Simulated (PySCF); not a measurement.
# Two runs on CH3F3Si

System: CH3F3Si, SMILES FC(F)(F)[SiH3].
Method of run A: TDDFT PBE0/6-31G*, vertical, gas phase, core orbitals frozen in the response (PySCF 2.14.0).

The geometry comes from this level: PBE0-D3(BJ)/def2-SVP. Text and figures count atoms from 1; the logs count them from 0 in places.

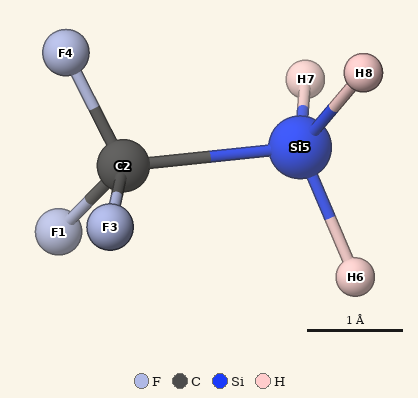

**Figure 1.** The structure as given in the input (ball-and-stick view, seen at a tilt; atoms are numbered from 1 in the order of the input). Bond lengths as drawn: C–F 1.34 Å, C–Si 1.93 Å and H–Si 1.49 Å.

The input, run A:
```
{"job": {"kind": "uv", "xc": "PBE0", "basis": "6-31G*"}, "charge": 0, "multiplicity": 1}
F      1.415657    -0.235402    -1.271938
C      0.948144    -0.126120    -0.019377
F      1.586456     0.903880     0.554095
F      1.311069    -1.236358     0.639985
Si    -0.967560     0.124068     0.006106
H     -1.267480     1.377603    -0.737399
H     -1.587033    -1.055895    -0.655486
H     -1.389816     0.226947     1.429282
```

The first line tells a small driver script what to run in PySCF; the rest is the geometry in Å.

Command:
```bash
OMP_NUM_THREADS=1 python <driver script> task.json out
```

Hardware: 1 CPU thread, shared host.

Output (run A):
```
coarse grid: 7832 points
cycle   1  E = -628.3301181445  dE =  5.356e-01  |g| = 8.287e-01  |ddm| = 2.529e+00
cycle   2  E = -628.1997853588  dE =  1.303e-01  |g| = 1.239e+00  |ddm| = 1.124e+00
cycle   3  E = -628.4481629559  dE = -2.484e-01  |g| = 1.960e-02  |ddm| = 6.824e-01
cycle   4  E = -628.4482478479  dE = -8.489e-05  |g| = 8.791e-03  |ddm| = 2.968e-02
cycle   5  E = -628.4482669284  dE = -1.908e-05  |g| = 2.466e-03  |ddm| = 1.133e-02
cycle   6  E = -628.4482682079  dE = -1.280e-06  |g| = 2.585e-04  |ddm| = 2.153e-03
final grid: 74064 points
cycle   7  E = -628.4427995152  dE = -1.493e-05  |g| = 6.266e-03  |ddm| = 1.203e-02
cycle   8  E = -628.4427932606  dE =  6.255e-06  |g| = 8.886e-03  |ddm| = 8.642e-03
cycle   9  E = -628.4428064505  dE = -1.319e-05  |g| = 1.651e-04  |ddm| = 4.820e-03
cycle  10  E = -628.4428064570  dE = -6.489e-09  |g| = 7.475e-05  |ddm| = 2.871e-04
cycle  11  E = -628.4428064584  dE = -1.384e-09  |g| = 1.694e-05  |ddm| = 9.768e-05
cycle  12  E = -628.4428064584  dE = -5.127e-11  |g| = 5.720e-06  |ddm| = 1.486e-05
converged SCF energy = -628.4428064584

Static polarisability (au): isotropic 34.042, principal 33.268 33.288 35.569

Singlet excitations
state   eV       nm        f      main configurations
  1   8.7952    141.0   0.16813   H->L 0.96
  2   9.1180    136.0   0.00031   H->L+1 0.55, H-1->L 0.38
  3   9.1185    136.0   0.00030   H->L+2 0.56, H-2->L 0.38
  4   9.4307    131.5   0.01121   H-1->L 0.56, H->L+1 0.29
  5   9.4321    131.4   0.01129   H-2->L 0.56, H->L+2 0.29
  6  10.0124    123.8   0.00000   H-2->L+1 0.39, H-1->L+2 0.39, H-1->L+1 0.11
  7  10.5522    117.5   0.00000   H-3->L 0.99
  8  10.8497    114.3   0.06532   H-1->L+1 0.29, H-2->L+2 0.27, H->L+3 0.25
  9  10.8778    114.0   0.10829   H-2->L+2 0.36, H-1->L+1 0.35
 10  10.8782    114.0   0.10807   H-2->L+1 0.36, H-1->L+2 0.35

Triplet excitations (Tamm-Dancoff, eV): 7.6628 8.4332 8.4342 8.6817
```

For run B the input was changed thus:
```diff
-"basis": "6-31G*"
+"basis": "def2-TZVP"
```

How does run B compare with run A?

The total energy of run B is 117.9 kcal/mol lower, which measures the change of settings and not a stability. The HOMO goes from −9.24 to −9.59 eV. The LUMO goes from 0.52 to 0.11 eV. The dipole moment goes from 1.73 to 2.02 D. The lowest excitation goes from 8.80 to 8.67 eV. The strongest computed line goes from 8.80 to 10.35 eV (the strongest in each run, whichever transition that is). The number of SCF iterations is the same. The basis functions go from 80 to 179.

Output (run B):
```
coarse grid: 7832 points
cycle   1  E = -628.5133714931  dE =  5.395e-01  |g| = 8.292e-01  |ddm| = 2.159e+00
cycle   2  E = -628.3811139622  dE =  1.323e-01  |g| = 1.275e+00  |ddm| = 8.342e-01
cycle   3  E = -628.6217677578  dE = -2.407e-01  |g| = 2.732e-02  |ddm| = 4.952e-01
cycle   4  E = -628.6218743726  dE = -1.066e-04  |g| = 9.410e-03  |ddm| = 2.054e-02
cycle   5  E = -628.6218859251  dE = -1.155e-05  |g| = 1.449e-03  |ddm| = 5.787e-03
cycle   6  E = -628.6218862801  dE = -3.550e-07  |g| = 5.692e-04  |ddm| = 1.447e-03
final grid: 74064 points
cycle   7  E = -628.6306899895  dE = -5.589e-05  |g| = 3.650e-03  |ddm| = 2.337e-02
cycle   8  E = -628.6306884866  dE =  1.503e-06  |g| = 4.855e-03  |ddm| = 3.855e-03
cycle   9  E = -628.6306922538  dE = -3.767e-06  |g| = 3.756e-04  |ddm| = 2.106e-03
cycle  10  E = -628.6306922699  dE = -1.615e-08  |g| = 1.631e-04  |ddm| = 3.177e-04
cycle  11  E = -628.6306922744  dE = -4.527e-09  |g| = 3.379e-05  |ddm| = 1.228e-04
cycle  12  E = -628.6306922746  dE = -1.530e-10  |g| = 1.493e-05  |ddm| = 2.293e-05
converged SCF energy = -628.6306922746

Static polarisability (au): isotropic 41.051, principal 39.969 39.988 43.197

Singlet excitations
state   eV       nm        f      main configurations
  1   8.6729    143.0   0.11222   H->L 0.95
  2   8.8324    140.4   0.00015   H->L+1 0.36, H-1->L 0.34, H->L+2 0.21
  3   8.8327    140.4   0.00015   H->L+2 0.36, H-2->L 0.33, H->L+1 0.21
  4   9.1100    136.1   0.01013   H-1->L 0.53, H->L+2 0.30, H->L+1 0.09
  5   9.1112    136.1   0.01021   H-2->L 0.53, H->L+1 0.30, H->L+2 0.09
  6   9.4824    130.8   0.00000   H-2->L+2 0.40, H-1->L+1 0.40, H-2->L+1 0.10
  7   9.8782    125.5   0.05288   H->L+3 0.78, H-1->L+2 0.08, H-2->L+1 0.08
  8  10.2056    121.5   0.04146   H-1->L+2 0.28, H-2->L+1 0.28, H-1->L+3 0.15
  9  10.2064    121.5   0.04205   H-1->L+1 0.28, H-2->L+2 0.28, H-2->L+3 0.15
 10  10.3534    119.8   0.37153   H-2->L+1 0.30, H-1->L+2 0.29, H->L+3 0.19

Triplet excitations (Tamm-Dancoff, eV): 7.6610 8.1534 8.1545 8.2633
```

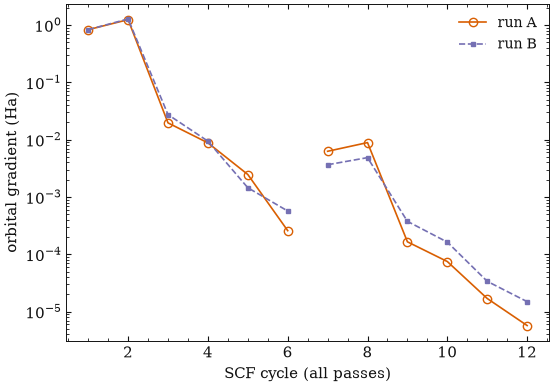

**Figure 2.** Convergence of the two runs: orbital gradient against the SCF cycle. A break in a curve parts two SCF passes (coarse and final grid). Run A takes 12 cycles in all, and run B takes 12.

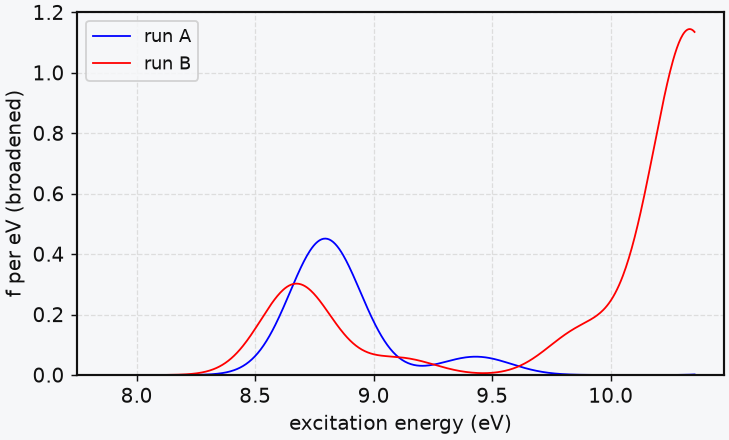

**Figure 3.** Absorption of the two runs from their computed states, each broadened by a Gaussian of 0.35 eV full width; the range ends where the shorter list of states ends.

The two runs side by side:

```csv
quantity,run A,run B
outcome,converged,converged
total energy (hartree),−628.442806,−628.630692
HOMO (eV),−9.24,−9.59
LUMO (eV),0.52,0.11
dipole moment (D),1.73,2.02
lowest excitation (eV),8.80,8.67
SCF iterations,12,12
strongest computed line (eV),8.80,10.35
basis functions,80,179
wall time (shared host),2.9 s,7.8 s
```

Hardware for the timed runs behind this: one thread of AMD EPYC 9R45. The machines were shared with other jobs.
